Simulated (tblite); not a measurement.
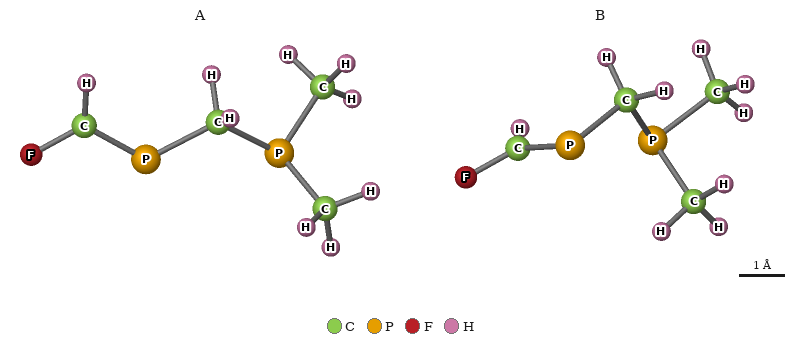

Two geometries of C$_{4}$H$_{9}$FP$_{2}$, drawn at one scale. One is the start of a relaxation, the other its converged end. Style: ball-and-stick. Shown at a tilt.

Level of theory: tblite, GFN2-xTB geometry optimisation, gas phase. 

Question: Which one is relaxed?

Answer: Structure B is the relaxed one. After 168 geometry steps the energy has fallen by 36.6 kcal/mol. The atom that moves furthest after the best rigid fit is an H atom (2.14 Å). Largest moves by element: H 2.14 Å, P 1.67 Å, F 0.96 Å, C 0.93 Å. Among the contacts that change: C–H 1.128 → 1.093 Å, C–P 1.816 → 1.847 Å, C–F 1.370 → 1.342 Å, C–P 1.874 → 1.850 Å. Bond angles that change, for instance: C–P–C 117.7° → 97.9°, C–P–C 114.0° → 98.3°, F–C–H 122.6° → 112.0°. Groups turn about C–P by about 110°, C–P by about 45°.

Timing: the GFN2-xTB geometry optimisation behind this (16 atoms in its input) needed 0.97 s (wall time) on one thread of AMD EPYC 9R14, with a peak memory of 0.18 GiB. The host was shared, so the time is rough.
